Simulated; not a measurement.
## Geometry relaxation of WHS2 (part 1 of 2)

System: WHS2 (slab, 4 atoms in the cell).
Method: DFT PBE+D3(BJ), scalar-relativistic, plane waves, PAW, PAW set soft_1, spin-polarised.

The input holds or restrains some coordinates. Forces given for the steps count only the free coordinates.

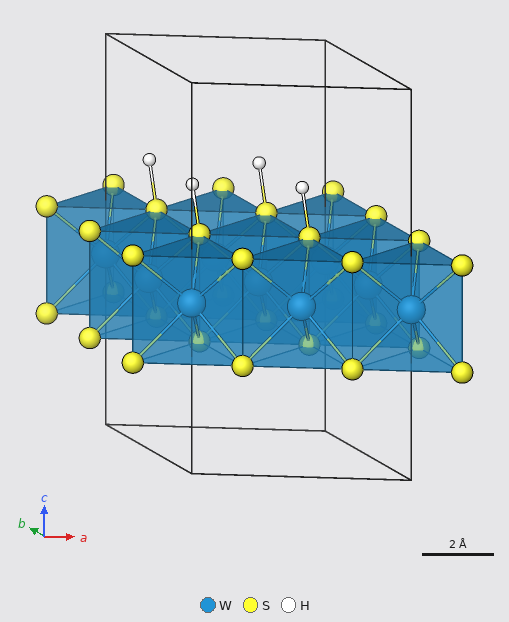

Figure 1. The starting structure (polyhedral view of the 2 × 2 repeat of the cell, with the vacuum cut short, seen slightly off an axis; polyhedra are completed across the faces of the cell). An atom can appear more than once, as a periodic image.

### Input file
```yaml
crystal:
  lattice:
    - [3.1595945778, 0.0, 0.0]
    - [-1.5797972889, 2.7362891701, 0.0]
    - [0.0, 0.0, 18.6518812979]
  atoms:
    - { symbol: W, position: [0.0, 0.0, 0.2989478948] }
    - { symbol: S, position: [0.3333333333, 0.6666666667, 0.3834402109] }
    - { symbol: S, position: [0.3333333333, 0.6666666667, 0.2144555788] }
    - { symbol: H, position: [0.3333333333, 0.8333333333, 0.4557026279], spin: 1.0 }
basis:
  ecutwfc: 420
kpoints:
  mp_grid: { grid: [9, 9, 1] }
hamiltonian:
  xc: pbe
  pseudopotentials: { kind: paw, paw: { folder: soft_1 } }
  dispersion: d3bj
scf:
  occupations: { method: gaussian, width: 0.05 }
output:
  forces: true
  eigenvalues: true
  populations: true
  write_density: true
  write_potential: true
  elf: true
  volumetric_format: npy
magnetization:
  spin_polarized: true
relax:
  adjacent_minimum: "off"
  f_tol: 0.025
  max_steps: 16
  constraints: [{ sites: [0, 1, 2] }, { sites: [3], fix: xy }]
efield:
  axis: 3
  dipole_correction: true
  ramp_width: 0.04
```

Launched with:
```bash
dft run input.yaml --threads 1 --pin off --max-ram 3072MiB --backend cpu --events-out ev --progress --plain --runs-dir out
```

### The program's output
```
Engine: dft, aarch64-unknown-linux-gnu
Pseudopotentials: kind: paw
Pseudopotential: W, paw, valence charge 14, recommended cutoff 420 eV (normal), [file]
Pseudopotential: S, paw, valence charge 6, recommended cutoff 420 eV (normal), [file]
Pseudopotential: H, paw, valence charge 1, recommended cutoff 420 eV (normal), [file]
Functional definition: PBE
  parameter kappa = 0.804
  parameter beta = 0.06672455060314922
  exchange = pbe_x(kappa = kappa, mu = beta*pi^2/3)
  correlation = pbe_c(beta = beta)
Crystal: 4 atoms, lattice volume = 161.256 Å³
Basis set: ecut = 420 eV, 3135 PW (Γ), exchange–correlation on 48×48×250 points (8 copies of the dense FFT grid, shifted against one another)
Bands: 18, of which v1, the nominal top of the filled ones, is band 14 counted from 1 (13 counted from 0)
Symmetry: 1 space group operations
k-points: 41 of 81 (time reversal used)
Non-local potential: W, projectors of the file, l = 0: 3, l = 1: 2, l = 2: 2, l = 3: 1
Non-local potential: S, projectors of the file, l = 0: 2, l = 1: 2, l = 2: 1
Non-local potential: H, projectors of the file, l = 0: 2, l = 1: 1
PAW form: soft (Blöchl's): semilocal exchange-correlation on the pseudo side does not see the compensation charge
PAW one-centre angular grid: W, 590 points (default); XC on 64 Gauss nodes
PAW one-centre angular grid: S, 110 points (default); XC on 64 Gauss nodes
PAW one-centre angular grid: H, 110 points (default); XC on 64 Gauss nodes
Initial density: superposition of atomic densities (neutral atoms: chi_scale 0, normalization atom)
Starting moments: Σ|m| = 1 μB on 1 of 4 sites
Initial wavefunctions: pseudopotential atomic-orbital guess
Functional: x = pbe(κ = 0.804, μ = 0.2195149727645171), c = pbe(β = 0.06672455060314922)
SCF iter   1: F=—  HF=-12207.355337 eV  |F-HF|=—  |Δ(HF+E_count)|=         —  Δρ=1.88e-2 (↑1.60e-2 ↓1.88e-2)  dr2=2.08e0  dr2_m=1.63e-1  M=0.593 μB ∫|m|=0.660 μB  β_m=0.30  ethr=3.10e-3  p=-0.000 e·Å  D=-3.42e-7 V/Å  ΔV_dip=0.00 eV  dr2_dipole=2.65e-1  V_vac-E_F(+/−)=5.04/5.04 eV  ⟨swp⟩=11.6  Hψ=12080  notcnv=0
efield: sawtooth ramp at fractional position 0.8151 (placed from the atoms, in the widest stretch of the axis that holds none; the zero of the levels goes with the place), width 0.0400; the density the first Hamiltonian is built on has a dipole p = -0.000 e·Å; the dipole correction subtracts the counter field D = -3.42e-7 V/Å, which shifts the + side's vacuum level by +0.00 eV against the − side's; the planar-averaged density in the ramp window peaks in size at 2.3e-7 e/Å³
preconditioner: auto → LDOS  [metal: Δε(μ)=0.010 eV  Ē_g=9.412 eV  σ=0.050 eV  W_gap=0.11  n_scr=12 (ndim 8)  ℏωp=12.7 eV  f_vac=0.599  D(μ)=2.52/eV (n_scr^D=8)]
spin=Collinear: LDOS preconditioning applied to the charge; magnetization (m = ρ↑ − ρ↓) channel mixes plain (no charge-response kernel on spin).
SCF iter   2: F=—  HF=-12207.309672 eV  |F-HF|=—  |Δ(HF+E_count)|=   4.57e-2  Δρ=1.42e-2 (↑1.14e-2 ↓1.42e-2)  dr2=9.99e-1  dr2_m=1.13e-1  M=0.493 μB ∫|m|=0.549 μB  β_m=0.30  ethr=3.10e-3  p=0.003 e·Å  D=2.89e-3 V/Å  ΔV_dip=-0.05 eV  dr2_dipole=1.73e-1  V_vac-E_F(+/−)=4.77/4.83 eV  ⟨swp⟩=2.3  Hψ=2776  notcnv=0  defer=28  κ⁻¹=1.0e0(r=1)
SCF iter   3: F=—  HF=-12207.274972 eV  |F-HF|=—  |Δ(HF+E_count)|=   3.47e-2  Δρ=8.41e-3 (↑7.63e-3 ↓8.41e-3)  dr2=1.60e-1  dr2_m=7.85e-2  M=0.389 μB ∫|m|=0.443 μB  β_m=0.30  ethr=3.10e-3  p=0.015 e·Å  D=1.74e-2 V/Å  ΔV_dip=-0.32 eV  dr2_dipole=5.20e-2  V_vac-E_F(+/−)=4.09/4.41 eV  ⟨swp⟩=2.6  Hψ=2506  notcnv=0  defer=28  κ⁻¹=7.5e-3(r=2)
SCF iter   4: F=—  HF=-12207.325867 eV  |F-HF|=—  |Δ(HF+E_count)|=   5.09e-2  Δρ=6.11e-3 (↑6.11e-3 ↓6.04e-3)  dr2=3.43e-2  dr2_m=5.30e-2  M=0.310 μB ∫|m|=0.360 μB  β_m=0.30  ethr=5.91e-4  p=0.031 e·Å  D=3.51e-2 V/Å  ΔV_dip=-0.65 eV  dr2_dipole=1.51e-2  V_vac-E_F(+/−)=3.77/4.43 eV  ⟨swp⟩=2.8  Hψ=2924  notcnv=0  defer=26  κ⁻¹=4.5e-3(r=3)
SCF iter   5: F=—  HF=-12207.370142 eV  |F-HF|=—  |Δ(HF+E_count)|=   4.43e-2  Δρ=5.35e-3 (↑5.35e-3 ↓4.75e-3)  dr2=8.80e-3  dr2_m=3.49e-2  M=0.265 μB ∫|m|=0.311 μB  β_m=0.30  ethr=1.27e-4  p=0.041 e·Å  D=4.65e-2 V/Å  ΔV_dip=-0.87 eV  dr2_dipole=1.72e-3  V_vac-E_F(+/−)=3.56/4.43 eV  ⟨swp⟩=2.3  Hψ=2579  notcnv=0  defer=27  κ⁻¹=1.2e-3(r=4)
SCF iter   6: F=—  HF=-12207.398536 eV  |F-HF|=—  |Δ(HF+E_count)|=   2.84e-2  Δρ=3.91e-3 (↑3.90e-3 ↓3.91e-3)  dr2=7.67e-4  dr2_m=2.25e-2  M=0.234 μB ∫|m|=0.275 μB  β_m=0.30  ethr=3.26e-5  p=0.048 e·Å  D=5.34e-2 V/Å  ΔV_dip=-1.00 eV  dr2_dipole=2.45e-4  V_vac-E_F(+/−)=3.54/4.53 eV  ⟨swp⟩=2.2  Hψ=2418  notcnv=0  defer=27  κ⁻¹=8.4e-5(r=5)
SCF iter   7: F=—  HF=-12207.416089 eV  |F-HF|=—  |Δ(HF+E_count)|=   1.76e-2  Δρ=3.18e-3 (↑3.18e-3 ↓3.16e-3)  dr2=2.79e-4  dr2_m=1.48e-2  M=0.206 μB ∫|m|=0.243 μB  β_m=0.30  ethr=2.84e-6  p=0.052 e·Å  D=5.82e-2 V/Å  ΔV_dip=-1.09 eV  dr2_dipole=1.11e-5  V_vac-E_F(+/−)=3.49/4.57 eV  ⟨swp⟩=3.4  Hψ=3097  notcnv=0  defer=27  κ⁻¹=2.6e-5(r=6)
SCF iter   8: F=—  HF=-12207.427548 eV  |F-HF|=—  |Δ(HF+E_count)|=   1.15e-2  Δρ=2.58e-3 (↑2.52e-3 ↓2.58e-3)  dr2=8.81e-5  dr2_m=9.61e-3  M=0.187 μB ∫|m|=0.219 μB  β_m=0.69  ethr=1.03e-6  p=0.052 e·Å  D=5.81e-2 V/Å  ΔV_dip=-1.08 eV  dr2_dipole=1.88e-8  V_vac-E_F(+/−)=3.50/4.58 eV  ⟨swp⟩=3.1  Hψ=2756  notcnv=0  defer=26
Mixer restart at iter 8: flushing history
spin-set hold released at iteration 8 (site moments contracting): the magnetisation degrees of freedom join the quasi-Newton model from the next iteration; the mixer history was flushed
SCF iter   9: F=—  HF=-12207.441942 eV  |F-HF|=—  |Δ(HF+E_count)|=   1.44e-2  Δρ=1.48e-3 (↑1.41e-3 ↓1.48e-3)  dr2=2.04e-4  dr2_m=3.06e-3  M=0.149 μB ∫|m|=0.173 μB  β_m=0.49  ethr=3.26e-7  p=0.052 e·Å  D=5.83e-2 V/Å  ΔV_dip=-1.09 eV  dr2_dipole=2.71e-6  V_vac-E_F(+/−)=3.51/4.60 eV  ⟨swp⟩=4.1  Hψ=3916  notcnv=0  defer=26
density mixer auto → msr1: a metal under ldos (density of states about μ 0.81 of a free-electron gas's, 12 screened modes)
SCF iter  10: F=—  HF=-12207.450092 eV  |F-HF|=—  |Δ(HF+E_count)|=   8.15e-3  Δρ=5.27e-4 (↑5.27e-4 ↓4.98e-4)  dr2=1.75e-4  dr2_m=3.69e-4  M=0.073 μB ∫|m|=0.087 μB  β_m=0.75  ethr=3.26e-7  p=0.052 e·Å  D=5.87e-2 V/Å  ΔV_dip=-1.09 eV  dr2_dipole=3.31e-5  V_vac-E_F(+/−)=3.52/4.62 eV  ⟨swp⟩=4.2  Hψ=4244  notcnv=0  defer=26
SCF iter  11: F=—  HF=-12207.451587 eV  |F-HF|=—  |Δ(HF+E_count)|=   1.50e-3  Δρ=2.72e-4 (↑2.72e-4 ↓2.57e-4)  dr2=4.25e-5  dr2_m=1.01e-4  M=0.036 μB ∫|m|=0.045 μB  β_m=0.87  ethr=3.26e-7  p=0.052 e·Å  D=5.84e-2 V/Å  ΔV_dip=-1.09 eV  dr2_dipole=7.81e-6  V_vac-E_F(+/−)=3.53/4.62 eV  ⟨swp⟩=3.2  Hψ=3564  notcnv=0  defer=22
SCF iter  12: F=—  HF=-12207.452035 eV  |F-HF|=—  |Δ(HF+E_count)|=   4.47e-4  Δρ=8.71e-5 (↑8.70e-5 ↓8.71e-5)  dr2=2.55e-5  dr2_m=9.52e-6  M=0.010 μB ∫|m|=0.013 μB  β_m=0.88  ethr=5.79e-8  p=0.052 e·Å  D=5.81e-2 V/Å  ΔV_dip=-1.08 eV  dr2_dipole=5.71e-6  V_vac-E_F(+/−)=3.54/4.62 eV  ⟨swp⟩=23.0  Hψ=19501  notcnv=0
SCF iter  13: F=—  HF=-12207.452060 eV  |F-HF|=—  |Δ(HF+E_count)|=   2.51e-5  Δρ=5.46e-5 (↑5.46e-5 ↓5.40e-5)  dr2=5.72e-6  dr2_m=3.91e-6  M=0.007 μB ∫|m|=0.008 μB  β_m=0.84  ethr=5.79e-8  p=0.051 e·Å  D=5.77e-2 V/Å  ΔV_dip=-1.08 eV  dr2_dipole=3.62e-7  V_vac-E_F(+/−)=3.54/4.62 eV  ⟨swp⟩=16.2  Hψ=15240  notcnv=0
SCF iter  14: F=—  HF=-12207.452074 eV  |F-HF|=—  |Δ(HF+E_count)|=   1.48e-5  Δρ=2.29e-5 (↑1.97e-5 ↓2.29e-5)  dr2=7.90e-7  dr2_m=6.07e-7  M=0.003 μB ∫|m|=0.003 μB  β_m=0.86  ethr=2.12e-8  p=0.051 e·Å  D=5.77e-2 V/Å  ΔV_dip=-1.08 eV  dr2_dipole=3.86e-8  V_vac-E_F(+/−)=3.54/4.62 eV  ⟨swp⟩=15.9  Hψ=14726  notcnv=0
SCF iter  15: F=—  HF=-12207.452077 eV  |F-HF|=—  |Δ(HF+E_count)|=   2.16e-6  Δρ=8.94e-6 (↑8.62e-6 ↓8.94e-6)  dr2=1.13e-7  dr2_m=1.02e-7  M=0.001 μB ∫|m|=0.001 μB  β_m=0.92  ethr=2.93e-9  p=0.051 e·Å  D=5.77e-2 V/Å  ΔV_dip=-1.08 eV  dr2_dipole=2.66e-8  V_vac-E_F(+/−)=3.54/4.62 eV  ⟨swp⟩=14.3  Hψ=13549  notcnv=0
SCF iter  16: F=—  HF=-12207.452077 eV  |F-HF|=—  |Δ(HF+E_count)|=   4.06e-7  Δρ=2.88e-6 (↑2.19e-6 ↓2.88e-6)  dr2=3.35e-8  dr2_m=5.25e-9  M=0.000 μB ∫|m|=0.000 μB  β_m=0.83  ethr=4.19e-10  p=0.051 e·Å  D=5.77e-2 V/Å  ΔV_dip=-1.08 eV  dr2_dipole=1.97e-9  V_vac-E_F(+/−)=3.54/4.62 eV  ⟨swp⟩=13.0  Hψ=13168  notcnv=0
SCF iter  17: F=-12207.452077 eV  HF=-12207.452077 eV  |F-HF|=2.95e-9  |Δ(HF+E_count)|=   2.07e-8  Δρ=5.74e-7 (↑5.28e-7 ↓5.74e-7)  dr2=3.74e-9  dr2_m=1.34e-10  M=0.000 μB ∫|m|=0.000 μB  ethr=1.24e-10  p=0.051 e·Å  D=5.77e-2 V/Å  ΔV_dip=-1.08 eV  dr2_dipole=9.06e-10  V_vac-E_F(+/−)=3.54/4.62 eV  ⟨swp⟩=10.7  Hψ=10837  notcnv=0
WARN: the starting moments were not kept: the SCF closed with an absolute magnetisation of 1.4e-5 μB, where they sum to 1 μB in size (1 site). That is at most 0.1 of that sum. Measured as dr2_m measures the in/out step, that magnetisation stands 3.0e-11 eV from none, at or under the dr2_threshold of 1.6e-5 eV: it is no larger than a step whose dr2_m would equal this threshold. The system may hold no moment; this SCF shows only that its start led to no more than that. To try another start: raise the starting moments (crystal.atoms[].spin, magnetization.per_species, magnetization.initial_magnetization, or on a non-collinear deck that types none of these the spinor_matrix: blocks that start its atoms; where the total moment is fixed, keep their sum and leave initial_magnetization as it is; typed ones take the place of any that the run laid by itself, positive ones on a crystal's lanthanoids without a Hubbard term where scf.initial_density.shell_occupations: [] is typed) or, if the notice of its spin-set hold's release reads "site moments contracting" or "site moments show no strong build", lengthen the hold (scf.mixing.spin_hold: { on: { confirm: 4 } }). Each may lead to a state that holds a moment. A second SCF, from the converged charge density, with the starting moments and any scf.initial_density.shell_occupations laid on it anew, would have followed, and was not run: the deck does not ask for one (magnetization.retry_lost_moments is false, the default). To let it run, set magnetization.retry_lost_moments: true and run the deck again, where that key's refused combinations let it; where memory then withholds it, that run's warning says so.
SCF 1 converged in 17 iterations: F = -12207.452077 eV  dr2 = 3.74e-9
  greatest PAW one-centre occupation: 0.999 electrons in one spin orbital (limit 2), on the W atom at site 0 (counted from 0), in its partial waves of l = 0
relax step   1: F+E_penalty+E_count = -12207.45207700 eV  Δ(F+E_penalty+E_count) = +0.000e0 eV  max|allowed force component| = 4.699e-2 eV/Å  Δτ_max = 0.0000 Å  (17 SCF iters, dr2 threshold 1.56e-5 eV, accepted)
Initial density: handed on by an earlier stage of this run
Starting moments: Σ|m| = 1 μB on 1 of 4 sites; this step starts from the density that it was given
Initial wavefunctions: those handed on with the density
iter 1 solved again at ethr=4.79e-8 eV; its pass at ethr=3.10e-3 eV (dr2=1.29e-5 eV) is discarded
SCF iter   1: F=—  HF=-12207.452135 eV  |F-HF|=—  |Δ(HF+E_count)|=         —  Δρ=9.51e-5 (↑4.63e-5 ↓9.51e-5)  dr2=1.26e-5  dr2_m=5.74e-6  M=0.001 μB ∫|m|=0.001 μB  β_m=0.30  ethr=4.79e-8  p=0.051 e·Å  D=5.77e-2 V/Å  ΔV_dip=-1.08 eV  dr2_dipole=2.56e-6  V_vac-E_F(+/−)=3.54/4.62 eV  ⟨swp⟩=2.0  Hψ=5564  notcnv=0
efield: sawtooth ramp at fractional position 0.8151 (handed on by an earlier solve), width 0.0400; the density the first Hamiltonian is built on has a dipole p = 0.051 e·Å; the dipole correction subtracts the counter field D = 5.77e-2 V/Å, which shifts the + side's vacuum level by -1.08 eV against the − side's; the planar-averaged density in the ramp window peaks in size at 3.9e-7 e/Å³
preconditioner: auto → none  [insulator: Δε(μ)=0.083 eV  Ē_g=9.041 eV  σ=0.050 eV  W_gap=0.73  n_scr=12 (ndim 8)  ℏωp=12.7 eV  f_vac=0.606  D(μ)=1.26/eV (n_scr^D=6)  ε∞_Penn≈3.0]
SCF iter   2: F=—  HF=-12207.452144 eV  |F-HF|=—  |Δ(HF+E_count)|=   8.71e-6  Δρ=7.10e-5 (↑3.85e-5 ↓7.10e-5)  dr2=4.51e-5  dr2_m=3.15e-6  M=0.001 μB ∫|m|=0.001 μB  β_m=0.30  ethr=4.68e-8  p=0.051 e·Å  D=5.70e-2 V/Å  ΔV_dip=-1.06 eV  dr2_dipole=1.48e-5  V_vac-E_F(+/−)=3.55/4.61 eV  ⟨swp⟩=2.0  Hψ=2062  notcnv=0  κ⁻¹=1.0e0(r=1)
density mixer auto → broyden: gapped, with few screened modes (density of states about μ 0.81 of a free-electron gas's, 12 screened modes)
SCF iter   3: F=—  HF=-12207.452141 eV  |F-HF|=—  |Δ(HF+E_count)|=   2.99e-6  Δρ=6.10e-5 (↑3.21e-5 ↓6.10e-5)  dr2=4.28e-6  dr2_m=2.67e-6  M=0.001 μB ∫|m|=0.001 μB  β_m=0.36  ethr=4.68e-8  p=0.051 e·Å  D=5.75e-2 V/Å  ΔV_dip=-1.07 eV  dr2_dipole=1.11e-6  V_vac-E_F(+/−)=3.55/4.62 eV  ⟨swp⟩=2.0  Hψ=1810  notcnv=0  κ⁻¹=1.4e-2(r=2)
SCF iter   4: F=—  HF=-12207.452145 eV  |F-HF|=—  |Δ(HF+E_count)|=   4.19e-6  Δρ=3.49e-5 (↑2.02e-5 ↓3.49e-5)  dr2=1.76e-6  dr2_m=9.31e-7  M=0.001 μB ∫|m|=0.001 μB  β_m=1.20  ethr=1.58e-8  p=0.051 e·Å  D=5.74e-2 V/Å  ΔV_dip=-1.07 eV  dr2_dipole=4.50e-8  V_vac-E_F(+/−)=3.55/4.62 eV  ⟨swp⟩=2.0  Hψ=2135  notcnv=0  κ⁻¹=1.1e-2(r=3)
SCF iter   5: F=—  HF=-12207.452147 eV  |F-HF|=—  |Δ(HF+E_count)|=   2.44e-6  Δρ=6.39e-6 (↑5.87e-6 ↓6.39e-6)  dr2=1.13e-7  dr2_m=2.40e-8  M=0.001 μB ∫|m|=0.001 μB  β_m=0.84  ethr=6.51e-9  p=0.051 e·Å  D=5.74e-2 V/Å  ΔV_dip=-1.07 eV  dr2_dipole=9.33e-13  V_vac-E_F(+/−)=3.55/4.62 eV  ⟨swp⟩=2.3  Hψ=2254  notcnv=0  κ⁻¹=2.4e-3(r=4)
iter 6 did not close the SCF: its close was put off for a magnetic moment that had not settled (scf_convergence_deferred on its scf_iter line)
SCF iter   6: F=-12207.452147 eV  HF=-12207.452147 eV  |F-HF|=3.13e-8  |Δ(HF+E_count)|=   5.42e-8  Δρ=4.53e-6 (↑3.81e-6 ↓4.53e-6)  dr2=2.42e-8  dr2_m=1.08e-8  M=0.000 μB ∫|m|=0.000 μB  β_m=0.85  ethr=3.70e-10  p=0.051 e·Å  D=5.74e-2 V/Å  ΔV_dip=-1.07 eV  dr2_dipole=2.15e-10  V_vac-E_F(+/−)=3.55/4.62 eV  ⟨swp⟩=12.7  Hψ=11596  notcnv=0  κ⁻¹=7.3e-5(r=5)
iter 7 did not close the SCF: its close was put off for a magnetic moment that had not settled (scf_convergence_deferred on its scf_iter line)
SCF iter   7: F=-12207.452147 eV  HF=-12207.452147 eV  |F-HF|=5.58e-9  |Δ(HF+E_count)|=   5.74e-8  Δρ=1.29e-6 (↑1.25e-6 ↓1.29e-6)  dr2=1.69e-9  dr2_m=1.41e-9  M=0.000 μB ∫|m|=0.000 μB  β_m=0.99  ethr=8.97e-11  p=0.051 e·Å  D=5.74e-2 V/Å  ΔV_dip=-1.07 eV  dr2_dipole=9.00e-16  V_vac-E_F(+/−)=3.55/4.62 eV  ⟨swp⟩=8.0  Hψ=10539  notcnv=0  κ⁻¹=7.7e-6(r=6)
iter 8 did not close the SCF: its close was put off for a magnetic moment that had not settled (scf_convergence_deferred on its scf_iter line)
SCF iter   8: F=-12207.452147 eV  HF=-12207.452147 eV  |F-HF|=1.56e-9  |Δ(HF+E_count)|=   7.62e-9  Δρ=2.52e-7 (↑2.52e-7 ↓2.52e-7)  dr2=1.09e-10  dr2_m=6.41e-11  M=0.000 μB ∫|m|=0.000 μB  β_m=1.12  ethr=6.25e-12  p=0.051 e·Å  D=5.74e-2 V/Å  ΔV_dip=-1.07 eV  dr2_dipole=4.76e-12  V_vac-E_F(+/−)=3.55/4.62 eV  ⟨swp⟩=6.8  Hψ=9930  notcnv=0  κ⁻¹=9.8e-7(r=7)
SCF iter   9: F=-12207.452147 eV  HF=-12207.452147 eV  |F-HF|=5.57e-10  |Δ(HF+E_count)|=   1.24e-9  Δρ=1.06e-7 (↑1.06e-7 ↓9.33e-8)  dr2=1.94e-11  dr2_m=8.19e-12  M=0.000 μB ∫|m|=0.000 μB  ethr=1.00e-12  p=0.051 e·Å  D=5.74e-2 V/Å  ΔV_dip=-1.07 eV  dr2_dipole=6.66e-15  V_vac-E_F(+/−)=3.55/4.62 eV  ⟨swp⟩=6.1  Hψ=8411  notcnv=0
the starting moments were not kept: the SCF closed with an absolute magnetisation of 1.5e-5 μB, where they sum to 1 μB in size (1 site). That is at most 0.1 of that sum. Measured as dr2_m measures the in/out step, that magnetisation stands 4.5e-11 eV from none, at or under the dr2_threshold of 1.0e-7 eV: it is no larger than a step whose dr2_m would equal this threshold.
SCF 2 converged in 9 iterations: F = -12207.452147 eV  dr2 = 1.94e-11
relax step   2: F+E_penalty+E_count = -12207.45214742 eV  Δ(F+E_penalty+E_count) = -7.042e-5 eV  max|allowed force component| = 2.806e-2 eV/Å  Δτ_max = 0.0019 Å  (9 SCF iters, accepted)
```

Timing: the PBE+D3(BJ) relaxation behind this (4 atoms in its input) took 2.4 min on one thread of Arm Neoverse V1, with a peak memory of 0.5 GiB. The host was shared, and the program was a development build.
